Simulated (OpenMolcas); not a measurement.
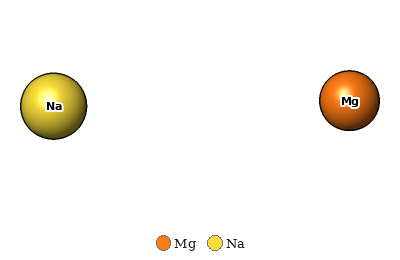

**Figure 1.** The molecule at the reference distance of 3.778 Å.

## MgNa⁻: relativistic diatomic calculation (part 1 of 2)

System: MgNa⁻.
Method: SA-CASSCF(4,8)/XMS-CASPT2 + RASSI spin-orbit (X2C scalar, AMFI), ANO-RCC-VTZP (OpenMolcas).

## Input
```
&GATEWAY
Coord
2
angstrom
Mg 0.0 0.0 0.0
Na 0.0 0.0 3.7780
Basis=ANO-RCC-VTZP
Group=XY
RX2C
AMFI
ANGMom
0.0 0.0 0.0
RICD
&SEWARD
&GUESSORB
&RASSCF
FileOrb=$CurrDir/o11.orb
Symmetry=1
Spin=1
nActEl=4 0 0
Inactive=6 4
RAS2=4 4
CIRoot=5 5 1
Linear
Iterations=120 100
OrbListing=Nothing
PRWF=0.15
>>COPY $Project.RasOrb $CurrDir/o11.orb
>>COPY $Project.rasscf.h5 $CurrDir/r11.h5
&CASPT2
XMultistate=all
Imaginary=0.2
IPEA=0.25
MaxIter=40
>>COPY $Project.JobMix JOB001
&RASSCF
FileOrb=$CurrDir/o32.orb
Symmetry=2
Spin=3
nActEl=4 0 0
Inactive=6 4
RAS2=4 4
CIRoot=6 6 1
Linear
Iterations=120 100
OrbListing=Nothing
PRWF=0.15
>>COPY $Project.RasOrb $CurrDir/o32.orb
>>COPY $Project.rasscf.h5 $CurrDir/r32.h5
&CASPT2
XMultistate=all
Imaginary=0.2
IPEA=0.25
MaxIter=40
>>COPY $Project.JobMix JOB002
&RASSCF
FileOrb=$CurrDir/o31.orb
Symmetry=1
Spin=3
nActEl=4 0 0
Inactive=6 4
RAS2=4 4
CIRoot=3 3 1
Linear
Iterations=120 100
OrbListing=Nothing
PRWF=0.15
>>COPY $Project.RasOrb $CurrDir/o31.orb
>>COPY $Project.rasscf.h5 $CurrDir/r31.h5
&CASPT2
XMultistate=all
Imaginary=0.2
IPEA=0.25
MaxIter=40
>>COPY $Project.JobMix JOB003
&RASSCF
CIOnly
FileOrb=$CurrDir/ref.orb
Symmetry=2
Spin=1
nActEl=4 0 0
Inactive=6 4
RAS2=4 4
CIRoot=4 4 1
Linear
Iterations=120 100
OrbListing=Nothing
PRWF=0.15
>>COPY $Project.RasOrb $CurrDir/o12.orb
>>COPY $Project.rasscf.h5 $CurrDir/r12.h5
&CASPT2
XMultistate=all
Imaginary=0.2
IPEA=0.25
MaxIter=40
>>COPY $Project.JobMix JOB004
&RASSCF
FileOrb=$CurrDir/o51.orb
Symmetry=1
Spin=5
nActEl=4 0 0
Inactive=6 4
RAS2=4 4
CIRoot=1 1 1
Linear
Iterations=120 100
OrbListing=Nothing
PRWF=0.15
>>COPY $Project.RasOrb $CurrDir/o51.orb
>>COPY $Project.rasscf.h5 $CurrDir/r51.h5
&CASPT2
XMultistate=all
Imaginary=0.2
IPEA=0.25
MaxIter=40
>>COPY $Project.JobMix JOB005
&RASSCF
CIOnly
FileOrb=$CurrDir/ref.orb
Symmetry=2
Spin=5
nActEl=4 0 0
Inactive=6 4
RAS2=4 4
CIRoot=2 2 1
Linear
Iterations=120 100
OrbListing=Nothing
PRWF=0.15
>>COPY $Project.RasOrb $CurrDir/o52.orb
>>COPY $Project.rasscf.h5 $CurrDir/r52.h5
&CASPT2
XMultistate=all
Imaginary=0.2
IPEA=0.25
MaxIter=40
>>COPY $Project.JobMix JOB006
&RASSI
Nr of JobIphs=6 5 6 3 4 1 2
1 2 3 4 5
1 2 3 4 5 6
1 2 3
1 2 3 4
1
1 2
SpinOrbit
EJob
Omega
MEES
MESO
Properties=4
'AngMom' 3 'Mltpl  1' 1 'Mltpl  1' 2 'Mltpl  1' 3
Thrs=1.0d-4
>>COPY $Project.rassi.h5 $CurrDir/so.h5
```

The first orbital files come from an earlier step.

Hardware: 1 CPU thread, shared host.

Launched with:
```bash
pymolcas m.inp (one call a module block, same work directory)
```

## Log (extracts)
```
++    Wave function specifications:
      Number of closed shell electrons          20
      Number of electrons in active shells       4
      Number of inactive orbitals               10
      Number of active orbitals                  8
      Number of secondary orbitals              50
      Spin quantum number                      0.0
      State symmetry                             1
++    Orbital specifications:
      Symmetry species                           1   2
                                                 a   b
      Frozen orbitals                            0   0
      Inactive orbitals                          6   4
      Active orbitals                            4   4
      RAS2 orbitals                              4   4
      Secondary orbitals                        26  24
      Number of basis functions                 36  32
      printout of CI-coefficients larger than  0.15 for root  1
      energy=    -362.022850
      conf/sym  1111 2222     Coeff  Weight
             6  0220 0000  -0.20671 0.04273
            17  0202 0000   0.88878 0.78993
      printout of CI-coefficients larger than  0.15 for root  2
      energy=    -361.949209
      conf/sym  1111 2222     Coeff  Weight
             6  0220 0000   0.42966 0.18461
             8  u20d 0000   0.44984 0.20235
            11  02ud 0000  -0.51225 0.26240
            19  0ud2 0000  -0.17528 0.03072
            46  0200 0020  -0.31437 0.09883
            50  0200 0002  -0.31437 0.09883
      printout of CI-coefficients larger than  0.15 for root  3
      energy=    -361.935461
      conf/sym  1111 2222     Coeff  Weight
            46  0200 0020   0.64990 0.42237
            50  0200 0002  -0.64990 0.42237
      printout of CI-coefficients larger than  0.15 for root  4
      energy=    -361.935461
      conf/sym  1111 2222     Coeff  Weight
            42  0200 ud00   0.17649 0.03115
            49  0200 00ud  -0.91910 0.84475
      printout of CI-coefficients larger than  0.15 for root  5
      energy=    -361.933886
      conf/sym  1111 2222     Coeff  Weight
             3  u2d0 0000   0.20533 0.04216
             6  0220 0000   0.18801 0.03535
             8  u20d 0000   0.26495 0.07020
            11  02ud 0000   0.72913 0.53163
            46  0200 0020  -0.30976 0.09595
            50  0200 0002  -0.30976 0.09595
      Natural orbitals and occupation numbers for root  1
      sym 1:   0.015515   1.866344   0.116535   1.743677
      sym 2:   0.048970   0.048970   0.079994   0.079994
      Natural orbitals and occupation numbers for root  2
      sym 1:   0.067355   1.824668   1.080370   0.442312
      sym 2:   0.039818   0.039818   0.252830   0.252830
      Natural orbitals and occupation numbers for root  3
      sym 1:   0.000443   1.820812   0.029585   0.108494
      sym 2:   0.084887   0.084887   0.935445   0.935445
      Natural orbitals and occupation numbers for root  4
      sym 1:   0.000443   1.820812   0.029585   0.108494
      sym 2:   0.084887   0.084887   0.935445   0.935445
      Natural orbitals and occupation numbers for root  5
      sym 1:   0.029116   1.848088   1.016409   0.523724
      sym 2:   0.049040   0.049040   0.242291   0.242291
      RASSCF energy for state  5                   -361.93388611
::    RASSCF root number  1 Total energy:   -362.02284988
::    RASSCF root number  2 Total energy:   -361.94920898
::    RASSCF root number  3 Total energy:   -361.93546096
::    RASSCF root number  4 Total energy:   -361.93546096
::    RASSCF root number  5 Total energy:   -361.93388611
      Von Neumann Entropy (Root   1) =  1.19255
++    Wave function specifications:
      Number of closed shell electrons          12
      Number of electrons in active shells       4
      Number of inactive orbitals                6
      Number of active orbitals                  8
      Number of secondary orbitals              50
      Spin quantum number                      0.0
      State symmetry                             1
      Number of CSFs                           176
      Number of CASSCF root(s) available         5
      CASPT2 state passed to geometry opt.       5
      A file JOBMIX will be created
      This is a MULTI-STATE CASSCF reference
      Number of CI roots used                    5
      These are:                                 1   2   3   4   5
      Off-diagonal elements of Heff are computed
  FINAL CASPT2 RESULT:
      Reference energy:        -362.0228498801
      E2 (Non-variational):      -0.3504454423
      Shift correction:          -0.0015856042
      E2 (Variational):          -0.3520310466
      Total energy:            -362.3748809267
      Reference weight:           0.95177
  FINAL CASPT2 RESULT:
      Reference energy:        -361.9492089812
      E2 (Non-variational):      -0.3482278217
      Shift correction:          -0.0016669055
      E2 (Variational):          -0.3498947272
      Total energy:            -362.2991037084
      Reference weight:           0.95190
  FINAL CASPT2 RESULT:
      Reference energy:        -361.9354609586
      E2 (Non-variational):      -0.3500495460
      Shift correction:          -0.0022282033
      E2 (Variational):          -0.3522777493
      Total energy:            -362.2877387079
      Reference weight:           0.94672
  FINAL CASPT2 RESULT:
      Reference energy:        -361.9354609586
      E2 (Non-variational):      -0.3500144634
      Shift correction:          -0.0022116858
      E2 (Variational):          -0.3522261491
      Total energy:            -362.2876871077
      Reference weight:           0.94681
  FINAL CASPT2 RESULT:
      Reference energy:        -361.9338861102
      E2 (Non-variational):      -0.3563522896
      Shift correction:          -0.0029263586
      E2 (Variational):          -0.3592786482
      Total energy:            -362.2931647584
      Reference weight:           0.94178
       Total XMS-CASPT2 energies:
::    XMS-CASPT2 Root  1     Total energy:   -362.37503512
::    XMS-CASPT2 Root  2     Total energy:   -362.30214998
::    XMS-CASPT2 Root  3     Total energy:   -362.28996430
::    XMS-CASPT2 Root  4     Total energy:   -362.28773871
::    XMS-CASPT2 Root  5     Total energy:   -362.28768711
++    Wave function specifications:
      Number of closed shell electrons          20
      Number of electrons in active shells       4
      Number of inactive orbitals               10
      Number of active orbitals                  8
      Number of secondary orbitals              50
      Spin quantum number                      1.0
      State symmetry                             2
      printout of CI-coefficients larger than  0.15 for root  1
      energy=    -361.999053
      conf/sym  1111 2222     Coeff  Weight
            42  020u 0u00  -0.44751 0.20027
            43  020u 00u0  -0.80857 0.65379
            74  0u02 0u00   0.16831 0.02833
      printout of CI-coefficients larger than  0.15 for root  2
      energy=    -361.999053
      conf/sym  1111 2222     Coeff  Weight
            41  020u u000  -0.44751 0.20027
            44  020u 000u  -0.80857 0.65379
            73  0u02 u000   0.16831 0.02833
      printout of CI-coefficients larger than  0.15 for root  3
      energy=    -361.962174
      conf/sym  1111 2222     Coeff  Weight
            19  02u0 00u0  -0.26184 0.06856
            42  020u 0u00  -0.75537 0.57059
            43  020u 00u0   0.42520 0.18079
            75  0u02 00u0   0.25336 0.06419
      printout of CI-coefficients larger than  0.15 for root  4
      energy=    -361.962174
      conf/sym  1111 2222     Coeff  Weight
            20  02u0 000u  -0.26184 0.06856
            41  020u u000  -0.75537 0.57059
            44  020u 000u   0.42520 0.18079
            76  0u02 000u   0.25336 0.06419
      printout of CI-coefficients larger than  0.15 for root  5
      energy=    -361.945973
      conf/sym  1111 2222     Coeff  Weight
            19  02u0 00u0  -0.49589 0.24591
            31  0u20 00u0   0.24264 0.05887
            67  0uud 00u0  -0.26776 0.07170
            75  0u02 00u0  -0.67065 0.44978
            79  00u2 00u0  -0.15740 0.02477
            95  0uuu 00d0  -0.19031 0.03622
      printout of CI-coefficients larger than  0.15 for root  6
      energy=    -361.945973
      conf/sym  1111 2222     Coeff  Weight
            20  02u0 000u  -0.49589 0.24591
            32  0u20 000u   0.24264 0.05887
            68  0uud 000u  -0.26776 0.07170
            76  0u02 000u  -0.67065 0.44978
            80  00u2 000u  -0.15740 0.02477
            96  0uuu 000d  -0.19031 0.03622
      Natural orbitals and occupation numbers for root  1
      sym 1:   0.014934   1.862893   0.064712   0.983319
      sym 2:   0.003084   0.053052   0.973579   0.044428
      Natural orbitals and occupation numbers for root  2
      sym 1:   0.014934   1.862893   0.064712   0.983319
      sym 2:   0.053052   0.003084   0.044428   0.973579
      Natural orbitals and occupation numbers for root  3
      sym 1:   0.019405   1.781209   0.145335   0.979936
      sym 2:   0.009865   0.853636   0.174089   0.036524
      Natural orbitals and occupation numbers for root  4
      sym 1:   0.019405   1.781209   0.145335   0.979936
      sym 2:   0.853636   0.009865   0.036524   0.174089
      Natural orbitals and occupation numbers for root  5
      sym 1:   0.010970   1.365709   0.513113   1.064869
      sym 2:   0.006857   0.064932   0.947495   0.026054
      Natural orbitals and occupation numbers for root  6
      sym 1:   0.010970   1.365709   0.513113   1.064869
      sym 2:   0.064932   0.006857   0.026054   0.947495
      RASSCF energy for state  6                   -361.94597338
::    RASSCF root number  1 Total energy:   -361.99905262
::    RASSCF root number  2 Total energy:   -361.99905262
::    RASSCF root number  3 Total energy:   -361.96217351
::    RASSCF root number  4 Total energy:   -361.96217351
::    RASSCF root number  5 Total energy:   -361.94597338
::    RASSCF root number  6 Total energy:   -361.94597338
      Von Neumann Entropy (Root   1) =  1.59284
++    Wave function specifications:
      Number of closed shell electrons          12
      Number of electrons in active shells       4
      Number of inactive orbitals                6
      Number of active orbitals                  8
      Number of secondary orbitals              50
      Spin quantum number                      1.0
      State symmetry                             2
      Number of CSFs                           192
      Number of CASSCF root(s) available         6
      CASPT2 state passed to geometry opt.       6
      A file JOBMIX will be created
      This is a MULTI-STATE CASSCF reference
      Number of CI roots used                    6
      These are:                                 1   2   3   4   5   6
      Off-diagonal elements of Heff are computed
  FINAL CASPT2 RESULT:
      Reference energy:        -361.9990526212
      E2 (Non-variational):      -0.3482564887
      Shift correction:          -0.0012276932
      E2 (Variational):          -0.3494841819
      Total energy:            -362.3485368031
      Reference weight:           0.95421
  FINAL CASPT2 RESULT:
      Reference energy:        -361.9990526212
      E2 (Non-variational):      -0.3482564918
      Shift correction:          -0.0012276949
      E2 (Variational):          -0.3494841867
      Total energy:            -362.3485368079
      Reference weight:           0.95421
  FINAL CASPT2 RESULT:
      Reference energy:        -361.9621735062
      E2 (Non-variational):      -0.3501799393
      Shift correction:          -0.0016606115
      E2 (Variational):          -0.3518405508
      Total energy:            -362.3140140570
      Reference weight:           0.95069
  FINAL CASPT2 RESULT:
      Reference energy:        -361.9621735062
      E2 (Non-variational):      -0.3501799390
      Shift correction:          -0.0016606105
      E2 (Variational):          -0.3518405495
      Total energy:            -362.3140140556
      Reference weight:           0.95069
  FINAL CASPT2 RESULT:
      Reference energy:        -361.9459733810
      E2 (Non-variational):      -0.3439630698
      Shift correction:          -0.0014138579
      E2 (Variational):          -0.3453769277
      Total energy:            -362.2913503087
      Reference weight:           0.95551
  FINAL CASPT2 RESULT:
      Reference energy:        -361.9459733810
      E2 (Non-variational):      -0.3439630701
      Shift correction:          -0.0014138583
      E2 (Variational):          -0.3453769284
      Total energy:            -362.2913503094
      Reference weight:           0.95551
       Total XMS-CASPT2 energies:
::    XMS-CASPT2 Root  1     Total energy:   -362.34851900
::    XMS-CASPT2 Root  2     Total energy:   -362.34851899
::    XMS-CASPT2 Root  3     Total energy:   -362.31359370
::    XMS-CASPT2 Root  4     Total energy:   -362.31359370
::    XMS-CASPT2 Root  5     Total energy:   -362.29178847
::    XMS-CASPT2 Root  6     Total energy:   -362.29178847
++    Wave function specifications:
      Number of closed shell electrons          20
      Number of electrons in active shells       4
      Number of inactive orbitals               10
      Number of active orbitals                  8
      Number of secondary orbitals              50
      Spin quantum number                      1.0
      State symmetry                             1
      printout of CI-coefficients larger than  0.15 for root  1
      energy=    -361.993988
      conf/sym  1111 2222     Coeff  Weight
             8  02uu 0000  -0.96053 0.92261
      printout of CI-coefficients larger than  0.15 for root  2
      energy=    -361.946563
      conf/sym  1111 2222     Coeff  Weight
            33  0200 00uu  -0.93170 0.86806
      printout of CI-coefficients larger than  0.15 for root  3
      energy=    -361.934445
      conf/sym  1111 2222     Coeff  Weight
             5  u20u 0000   0.88639 0.78568
            11  0u2u 0000  -0.20038 0.04015
            15  0uu2 0000  -0.25110 0.06305
      Natural orbitals and occupation numbers for root  1
      sym 1:   0.016226   1.882058   0.993945   0.998451
      sym 2:   0.051102   0.051102   0.003558   0.003558
      Natural orbitals and occupation numbers for root  2
      sym 1:   0.001054   1.826628   0.029731   0.092889
      sym 2:   0.049307   0.049307   0.975542   0.975542
      Natural orbitals and occupation numbers for root  3
      sym 1:   0.862851   1.747194   0.189944   1.048339
      sym 2:   0.064171   0.064171   0.011665   0.011665
      RASSCF energy for state  3                   -361.93444547
::    RASSCF root number  1 Total energy:   -361.99398829
::    RASSCF root number  2 Total energy:   -361.94656275
::    RASSCF root number  3 Total energy:   -361.93444547
      Von Neumann Entropy (Root   1) =  1.44339
++    Wave function specifications:
      Number of closed shell electrons          12
      Number of electrons in active shells       4
      Number of inactive orbitals                6
      Number of active orbitals                  8
      Number of secondary orbitals              50
      Spin quantum number                      1.0
      State symmetry                             1
      Number of CSFs                           186
      Number of CASSCF root(s) available         3
      CASPT2 state passed to geometry opt.       3
      A file JOBMIX will be created
      This is a MULTI-STATE CASSCF reference
      Number of CI roots used                    3
      These are:                                 1   2   3
      Off-diagonal elements of Heff are computed
  FINAL CASPT2 RESULT:
      Reference energy:        -361.9939882862
      E2 (Non-variational):      -0.3499577230
      Shift correction:          -0.0013483768
      E2 (Variational):          -0.3513060998
      Total energy:            -362.3452943860
      Reference weight:           0.95225
  FINAL CASPT2 RESULT:
SPIN-FREE ENERGIES:
  (Shifted by EMIN (a.u.) =       -362.3750351161)
 SF State       Relative EMIN(au)   Rel lowest level(eV)    D:o, cm**(-1)      Abs_M
     1             0.0000000000        0.0000000000              0.0000         0.0
     6             0.0265161174        0.7215403128           5819.6151         1.0
     7             0.0265161224        0.7215404475           5819.6162         1.0
    12             0.0298790289        0.8130497958           6557.6889         0.0
    15             0.0424122078        1.1540949692           9308.4037         1.0
    16             0.0424122131        1.1540951131           9308.4048         1.0
     8             0.0614414117        1.6719059848          13484.8312         1.0
     9             0.0614414131        1.6719060247          13484.8315         1.0
     2             0.0728851402        1.9833057013          15996.4393         0.0
    17             0.0806555137        2.1947483353          17701.8391         1.0
    18             0.0806555189        2.1947484772          17701.8403         1.0
    13             0.0812219713        2.2101624323          17826.1622         0.0
    10             0.0832466447        2.2652566025          18270.5267         1.0
    11             0.0832466454        2.2652566206          18270.5268         1.0
     3             0.0850708144        2.3148947900          18670.8856         0.0
     4             0.0872964080        2.3754562749          19159.3470         2.0
     5             0.0873480086        2.3768603995          19170.6720         2.0
    14             0.0924175001        2.5148082906          20283.2968         0.0
    19             0.0976630353        2.6575465761          21434.5587         0.0
    20             0.1017268285        2.7681280225          22326.4582         1.0
    21             0.1017268301        2.7681280650          22326.4585         1.0
```

(Continued in part 2.) Outcome of the run: converged; whether the anion is bound against detachment isn't tested.

Timing: the OpenMolcas run behind this (2 atoms in its input) took 35 s of wall time on one thread (processor not recorded).
